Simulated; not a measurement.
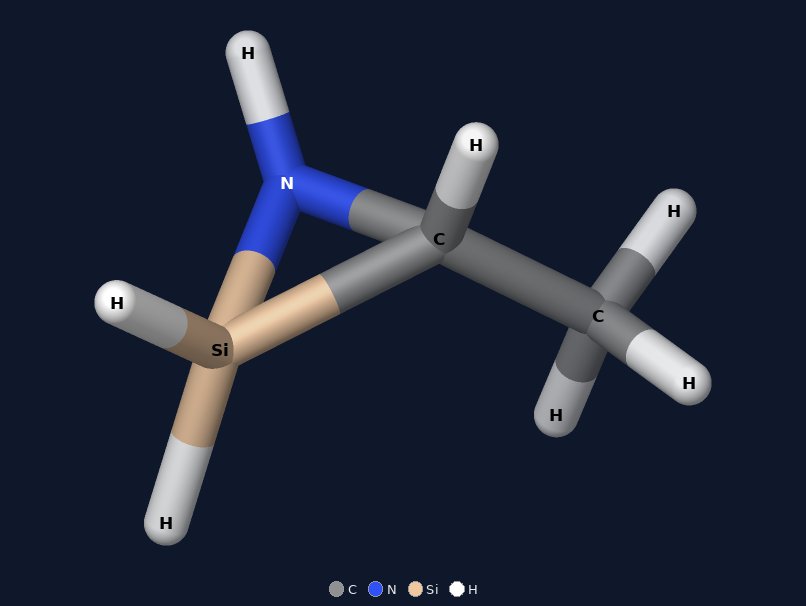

Simulated data, not a measurement (program: the program).

Stick drawing of a structure.

Identify the structure.

The molecule is C2H7NSi. Its SMILES string is `C[C@H]1N[SiH2]1`. Independent rings (smallest set): 1 of 3 members. Among its groups: Si–H bond, Si–N bond. This geometry has C1 symmetry. Coordination, clear cases only: 1 C tetrahedral; 1 N trigonal pyramidal.

Time and hardware: the run behind this (11 atoms in its input) took 18 s (wall time) on 2 threads of Arm Neoverse V1. The host was shared, so the time is rough. The program was a development build.
